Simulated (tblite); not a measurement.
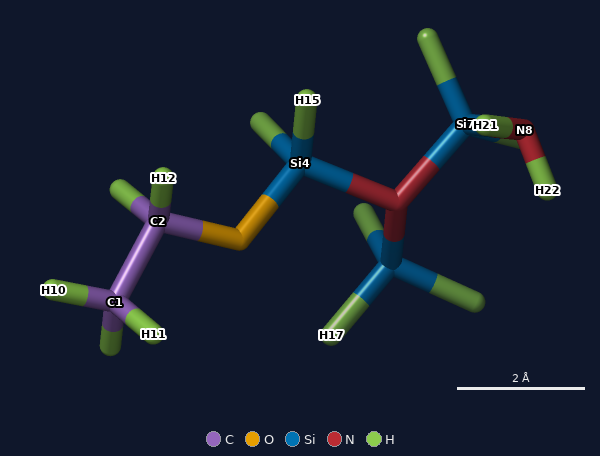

The starting structure (stick view, seen at a tilt; atoms are numbered from 1 in the order of the input). Bond lengths as drawn: C–C 1.52 Å, C–H 1.08 to 1.11 Å, C–O 1.41 Å, H–N 1.01 to 1.02 Å, H–Si 1.47 to 1.49 Å, N–Si 1.67 to 1.70 Å and O–Si 1.65 Å.

Geometry relaxation, with input and output: C2H14N2OSi3 (part 1 of 2)

The run: geometry relaxation of C2H14N2OSi3, SMILES CCO[SiH2]N([SiH3])[SiH2]N. Method and program: GFN2-xTB geometry optimisation, gas phase (tblite 0.8.0).

Output
```
step      E/eV     max force
  0    -724.62654    3.265
  1    -724.92345    1.250
  2    -725.00042    1.127
  3    -725.07535    1.001
  4    -725.13228    0.764
  5    -725.18791    0.540
  6    -725.23221    0.546
  7    -725.26919    0.511
  8    -725.30422    0.492
  9    -725.34337    0.488
 10    -725.38626    0.426
 11    -725.43042    0.430
 12    -725.45730    0.314
 13    -725.47145    0.200
 14    -725.48186    0.242
 15    -725.48998    0.247
 16    -725.49748    0.191
 17    -725.50407    0.146
 18    -725.50925    0.145
 19    -725.51343    0.189
 20    -725.51678    0.155
 21    -725.51911    0.093
 22    -725.52092    0.078
 23    -725.52258    0.119
 24    -725.52422    0.120
 25    -725.52583    0.100
 26    -725.52732    0.085
 27    -725.52881    0.109
 28    -725.53073    0.180
 29    -725.53357    0.221
 30    -725.53740    0.198
 31    -725.54169    0.142
 32    -725.54581    0.120
 33    -725.54960    0.128
 34    -725.55321    0.157
 35    -725.55680    0.140
 36    -725.56023    0.133
 37    -725.56331    0.109
 38    -725.56603    0.103
 39    -725.56852    0.120
 40    -725.57083    0.105
 41    -725.57280    0.089
 42    -725.57455    0.106
 43    -725.57631    0.111
 44    -725.57806    0.077
 45    -725.57951    0.084
 46    -725.58064    0.066
 47    -725.58161    0.067
 48    -725.58253    0.067
 49    -725.58335    0.050
 50    -725.58402    0.054
 51    -725.58470    0.082
 52    -725.58556    0.101
 53    -725.58653    0.082
 54    -725.58734    0.064
 55    -725.58785    0.039
 56    -725.58785    0.039
 57    -725.58805    0.035
 58    -725.58858    0.040
 59    -725.58874    0.037
 60    -725.58910    0.033
 61    -725.58924    0.029
 62    -725.58937    0.024
 63    -725.58949    0.025
 64    -725.58966    0.033
 65    -725.58988    0.039
 66    -725.59012    0.036
 67    -725.59032    0.029
 68    -725.59048    0.028
 69    -725.59063    0.034
 70    -725.59084    0.038
 71    -725.59112    0.038
 72    -725.59144    0.051
 73    -725.59179    0.050
 74    -725.59220    0.053
 75    -725.59270    0.061
 76    -725.59328    0.052
 77    -725.59387    0.061
 78    -725.59440    0.048
 79    -725.59490    0.061
 80    -725.59543    0.058
 81    -725.59598    0.053
 82    -725.59653    0.064
 83    -725.59708    0.051
 84    -725.59769    0.067
 85    -725.59842    0.068
 86    -725.59928    0.074
 87    -725.60019    0.072
 88    -725.60109    0.060
 89    -725.60210    0.074
 90    -725.60336    0.096
 91    -725.60483    0.097
 92    -725.60623    0.086
 93    -725.60414    0.390
 94    -725.60801    0.064
 95    -725.60867    0.058
 96    -725.61084    0.071
 97    -725.61149    0.070
 98    -725.61347    0.076
 99    -725.61447    0.079
100    -725.61629    0.091
101    -725.61785    0.100
102    -725.61941    0.117
103    -725.62094    0.122
104    -725.62260    0.100
105    -725.62435    0.076
106    -725.62560    0.085
107    -725.62731    0.098
108    -725.62900    0.102
109    -725.63100    0.090
110    -725.63283    0.125
111    -725.63209    0.167
112    -725.63543    0.109
113    -725.63635    0.059
114    -725.63789    0.066
115    -725.63881    0.084
116    -725.64037    0.083
117    -725.64167    0.092
118    -725.64274    0.063
119    -725.64348    0.065
120    -725.64412    0.067
121    -725.64478    0.090
122    -725.64556    0.064
123    -725.64662    0.069
124    -725.64725    0.070
125    -725.64805    0.053
126    -725.64858    0.047
127    -725.64914    0.044
128    -725.64973    0.050
129    -725.65030    0.059
130    -725.65075    0.050
131    -725.65112    0.034
132    -725.65142    0.036
133    -725.65167    0.036
134    -725.65187    0.037
135    -725.65206    0.034
136    -725.65226    0.035
137    -725.65248    0.039
138    -725.65270    0.030
139    -725.65290    0.026
140    -725.65304    0.028
141    -725.65315    0.021
142    -725.65322    0.018
143    -725.65327    0.014
144    -725.65333    0.016
145    -725.65340    0.021
146    -725.65349    0.021
147    -725.65358    0.023
148    -725.65366    0.018
149    -725.65372    0.014
150    -725.65378    0.014
151    -725.65384    0.018
152    -725.65391    0.020
153    -725.65399    0.021
154    -725.65407    0.019
155    -725.65413    0.018
156    -725.65417    0.015
157    -725.65423    0.016
158    -725.65429    0.019
159    -725.65436    0.016
160    -725.65440    0.014
161    -725.65444    0.014
162    -725.65447    0.012
163    -725.65452    0.018
164    -725.65458    0.021
165    -725.65461    0.015
166    -725.65464    0.010
167    -725.65466    0.011
168    -725.65469    0.011
169    -725.65472    0.009
170    -725.65474    0.010
171    -725.65476    0.011
172    -725.65478    0.012
173    -725.65480    0.012
174    -725.65482    0.011
175    -725.65485    0.009
176    -725.65487    0.011
177    -725.65489    0.011
178    -725.65491    0.012
179    -725.65493    0.011
180    -725.65494    0.010
181    -725.65496    0.010
182    -725.65498    0.010
183    -725.65500    0.009
184    -725.65501    0.007
185    -725.65502    0.008
186    -725.65503    0.009
187    -725.65504    0.007
188    -725.65505    0.007
189    -725.65505    0.005
190    -725.65506    0.005
191    -725.65506    0.006
192    -725.65507    0.007
193    -725.65508    0.007
194    -725.65509    0.006
195    -725.65509    0.006
196    -725.65510    0.006
197    -725.65511    0.006
198    -725.65512    0.006
199    -725.65513    0.009
200    -725.65515    0.010
201    -725.65517    0.009
202    -725.65519    0.010
203    -725.65521    0.012
204    -725.65523    0.011
205    -725.65525    0.011
206    -725.65527    0.012
207    -725.65530    0.010
208    -725.65533    0.016
209    -725.65536    0.019
210    -725.65540    0.020
211    -725.65546    0.020
212    -725.65551    0.013
213    -725.65554    0.010
214    -725.65556    0.010
215    -725.65557    0.009
216    -725.65559    0.008
217    -725.65560    0.006
218    -725.65561    0.007
219    -725.65562    0.007
220    -725.65563    0.007
221    -725.65564    0.009
222    -725.65565    0.009
223    -725.65566    0.008
224    -725.65567    0.007
225    -725.65568    0.006
226    -725.65568    0.007
227    -725.65569    0.008
228    -725.65571    0.008
229    -725.65572    0.007
230    -725.65573    0.007
231    -725.65574    0.010
232    -725.65575    0.010
233    -725.65577    0.009
234    -725.65578    0.009
235    -725.65580    0.011
236    -725.65582    0.013
237    -725.65583    0.012
238    -725.65586    0.011
239    -725.65588    0.009
240    -725.65591    0.012
241    -725.65594    0.013
242    -725.65596    0.013
243    -725.65599    0.011
244    -725.65602    0.013
245    -725.65607    0.018
246    -725.65613    0.020
247    -725.65621    0.022
248    -725.65629    0.026
249    -725.65635    0.039
250    -725.65641    0.039
251    -725.65654    0.023
252    -725.65673    0.032
253    -725.65695    0.039
254    -725.65725    0.038
255    -725.65758    0.051
256    -725.65770    0.057
257    -725.65835    0.049
258    -725.65875    0.034
259    -725.65917    0.060
260    -725.65959    0.037
261    -725.65990    0.044
262    -725.66018    0.037
263    -725.66047    0.036
264    -725.66097    0.043
265    -725.66127    0.053
266    -725.66145    0.064
267    -725.66177    0.038
268    -725.66203    0.024
269    -725.66236    0.036
270    -725.66270    0.048
271    -725.66311    0.057
272    -725.66356    0.057
273    -725.66413    0.038
274    -725.66448    0.039
275    -725.66478    0.038
276    -725.66499    0.060
277    -725.66536    0.082
278    -725.66578    0.062
279    -725.66631    0.050
280    -725.66665    0.042
281    -725.66695    0.042
282    -725.66739    0.049
283    -725.66780    0.052
284    -725.66814    0.057
285    -725.66859    0.044
286    -725.66896    0.034
287    -725.66929    0.038
288    -725.66953    0.040
289    -725.66982    0.041
290    -725.67007    0.037
291    -725.67032    0.040
292    -725.67057    0.042
293    -725.67081    0.043
294    -725.67102    0.039
295    -725.67130    0.042
296    -725.67166    0.041
297    -725.67201    0.050
298    -725.67228    0.036
299    -725.67256    0.034
300    -725.67285    0.045
301    -725.67319    0.050
302    -725.67356    0.039
303    -725.67390    0.036
304    -725.67423    0.043
305    -725.67451    0.045
306    -725.67471    0.034
307    -725.67478    0.037
308    -725.67495    0.027
309    -725.67510    0.024
310    -725.67532    0.023
311    -725.67549    0.023
312    -725.67562    0.024
313    -725.67574    0.033
314    -725.67587    0.030
315    -725.67597    0.019
316    -725.67604    0.016
317    -725.67609    0.019
318    -725.67614    0.025
319    -725.67622    0.026
320    -725.67630    0.016
321    -725.67637    0.016
322    -725.67643    0.015
323    -725.67649    0.022
324    -725.67658    0.028
325    -725.67670    0.023
326    -725.67683    0.025
327    -725.67694    0.026
328    -725.67705    0.025
329    -725.67717    0.026
330    -725.67731    0.029
331    -725.67745    0.028
332    -725.67761    0.039
333    -725.67779    0.038
334    -725.67803    0.042
335    -725.67829    0.041
336    -725.67853    0.034
337    -725.67874    0.032
338    -725.67892    0.024
339    -725.67905    0.027
340    -725.67919    0.029
341    -725.67935    0.030
342    -725.67963    0.039
343    -725.67986    0.037
344    -725.68010    0.028
345    -725.68027    0.024
346    -725.68043    0.033
347    -725.68060    0.033
348    -725.68079    0.034
349    -725.68096    0.041
350    -725.68112    0.033
351    -725.68131    0.033
352    -725.68157    0.036
353    -725.68182    0.042
354    -725.68212    0.039
355    -725.68234    0.039
356    -725.68252    0.037
357    -725.68267    0.037
358    -725.68285    0.042
359    -725.68303    0.033
360    -725.68321    0.035
361    -725.68331    0.029
362    -725.68340    0.021
363    -725.68348    0.014
364    -725.68353    0.016
365    -725.68359    0.018
366    -725.68367    0.019
367    -725.68378    0.024
368    -725.68393    0.031
369    -725.68405    0.035
370    -725.68415    0.025
371    -725.68421    0.018
372    -725.68430    0.018
373    -725.68439    0.023
374    -725.68452    0.026
375    -725.68466    0.030
376    -725.68479    0.021
377    -725.68483    0.036
378    -725.68492    0.016
379    -725.68497    0.013
380    -725.68506    0.017
381    -725.68510    0.026
382    -725.68517    0.028
383    -725.68524    0.025
384    -725.68533    0.021
385    -725.68543    0.025
386    -725.68547    0.026
387    -725.68558    0.021
388    -725.68564    0.018
389    -725.68570    0.014
390    -725.68573    0.013
391    -725.68577    0.013
392    -725.68581    0.016
393    -725.68585    0.015
394    -725.68587    0.012
395    -725.68589    0.009
396    -725.68590    0.008
397    -725.68591    0.009
398    -725.68593    0.008
399    -725.68594    0.007
400    -725.68595    0.010
401    -725.68597    0.012
402    -725.68598    0.009
403    -725.68600    0.009
404    -725.68601    0.009
405    -725.68602    0.007
406    -725.68603    0.007
407    -725.68604    0.008
408    -725.68604    0.008
409    -725.68605    0.006
410    -725.68606    0.005
411    -725.68606    0.004
```

Trajectory as extended XYZ (Å, eV, eV/Å), 12 frames, from step=0 to step=411
```
22
Properties=species:S:1:pos:R:3:forces:R:3 step=0 energy=-724.62654
C     3.0964    2.1315    0.0683   -0.4260   0.6700  -0.0630
C     2.5340    0.7332    0.2269   -0.1270   0.2970   0.4990
O     1.1620    0.7483   -0.0770   -0.3830  -1.0980   0.0090
Si    0.2939   -0.6581   -0.0058    2.6120   0.4950   0.9290
N    -1.3402   -0.3055   -0.2101    0.9850   1.4440  -1.1600
Si   -1.5902    0.1208   -1.8417   -0.2160   1.3250  -1.9720
Si   -2.2748   -1.6433    0.1395   -1.5140  -2.8660   0.3930
N    -2.9729   -1.1223    1.5942   -0.7130   0.5520   0.9940
H     2.9450    2.4829   -0.9561    0.0850  -0.1240   0.1310
H     4.1514    2.1652    0.3077    0.0980  -0.0730   0.0250
H     2.5577    2.8330    0.7239    0.2090  -0.3050  -0.1590
H     2.6861    0.3996    1.2751   -0.1390  -0.0150  -0.4070
H     3.0707    0.0501   -0.4265   -0.0420  -0.2510  -0.1340
H     0.8096   -1.6287   -1.0047   -0.0220   0.1560   0.2280
H     0.5019   -1.2122    1.3617   -0.1010   0.0870  -0.3300
H    -3.0096    0.4956   -2.0204    0.2440  -0.1500   0.1310
H    -0.7848    1.3163   -2.2035   -0.1860  -0.3940   0.1710
H    -1.2499   -1.0096   -2.7481   -0.1250   0.2860   0.1560
H    -1.5177   -2.8811    0.4192   -0.1960   0.2340  -0.2030
H    -3.3908   -1.8790   -0.7825    0.2010  -0.0430   0.0150
H    -2.2337   -0.8696    2.2332   -0.0780  -0.0380   0.4000
H    -3.4545   -0.2475    1.3923   -0.1660  -0.1880   0.3480
22
Properties=species:S:1:pos:R:3:forces:R:3 step=37 energy=-725.56331
C     2.9503    2.2069   -0.0014   -0.0460  -0.0760   0.0130
C     2.5674    0.7430    0.1705   -0.0330  -0.0400   0.0050
O     1.2399    0.5176   -0.2132   -0.0220   0.0210  -0.0180
Si    0.4772   -0.8913    0.0241   -0.0190   0.0150   0.0140
N    -1.1257   -0.7253   -0.5867   -0.0030   0.0340   0.0310
Si   -1.4583    0.2231   -2.0043    0.0180   0.0080   0.0100
Si   -2.3707   -1.6758    0.1889   -0.0050   0.0590   0.0170
N    -2.9731   -1.0404    1.6719   -0.0150   0.0050   0.0630
H     2.7673    2.5248   -1.0255    0.0450  -0.0280   0.0350
H     4.0054    2.3283    0.2403   -0.0850   0.0430  -0.0530
H     2.3572    2.8292    0.6646    0.0040  -0.0120  -0.0250
H     2.6901    0.4466    1.2190    0.0590  -0.0080   0.0080
H     3.2239    0.1035   -0.4333    0.0010   0.0330   0.0010
H     1.1860   -1.9710   -0.6811    0.0090  -0.0120   0.0660
H     0.4031   -1.1561    1.4645    0.0610  -0.0460   0.0270
H    -2.8588    0.6391   -1.9182   -0.0460   0.0310  -0.0150
H    -0.5847    1.3857   -1.9984    0.0320   0.0820  -0.0650
H    -1.2632   -0.6028   -3.2031    0.0250   0.0060  -0.0240
H    -1.8114   -2.9817    0.5020    0.0440  -0.0720   0.0220
H    -3.5141   -1.7124   -0.7054   -0.0760  -0.0220  -0.0680
H    -2.3375   -0.9342    2.4452    0.0740  -0.0410   0.0230
H    -3.5806   -0.2374    1.6451   -0.0210   0.0190  -0.0680
22
Properties=species:S:1:pos:R:3:forces:R:3 step=74 energy=-725.59220
C     2.8438    2.1915   -0.0606    0.0010  -0.0090  -0.0130
C     2.5814    0.7046    0.1238   -0.0220   0.0020   0.0040
O     1.2609    0.4189   -0.2270   -0.0080  -0.0300   0.0100
Si    0.4608   -0.9405    0.1155    0.0020  -0.0240   0.0010
N    -1.1076   -0.7074   -0.5614   -0.0030  -0.0080   0.0130
Si   -1.3723    0.2990   -1.9565    0.0090  -0.0110  -0.0260
Si   -2.3784   -1.6667    0.1588   -0.0220  -0.0100   0.0140
N    -2.9567   -1.0588    1.6651   -0.0110  -0.0080   0.0130
H     2.6682    2.4698   -1.0962    0.0240   0.0020  -0.0130
H     3.8711    2.4225    0.2081   -0.0100   0.0270  -0.0080
H     2.1664    2.7670    0.5659    0.0300  -0.0190   0.0110
H     2.7603    0.4152    1.1667    0.0040  -0.0100  -0.0110
H     3.2574    0.1124   -0.5072   -0.0180   0.0230   0.0170
H     1.1325   -2.1093   -0.4774   -0.0150   0.0240   0.0440
H     0.3640   -1.1187    1.5723    0.0370   0.0170  -0.0340
H    -2.7780    0.7154   -1.9236   -0.0050   0.0030   0.0100
H    -0.5074    1.4710   -1.9053   -0.0040   0.0370  -0.0090
H    -1.1200   -0.4814   -3.1770    0.0140   0.0010   0.0020
H    -1.8377   -2.9936    0.4401   -0.0120   0.0110  -0.0080
H    -3.5189   -1.6619   -0.7471    0.0020   0.0020  -0.0040
H    -2.3090   -1.0256    2.4366    0.0050  -0.0150  -0.0020
H    -3.4915   -0.2040    1.6518    0.0030  -0.0060  -0.0130
```

Run time: the GFN2-xTB geometry optimisation behind this (22 atoms in its input) needed 13 s on one thread of Intel Xeon at 2.5 GHz. The host was shared with other jobs.
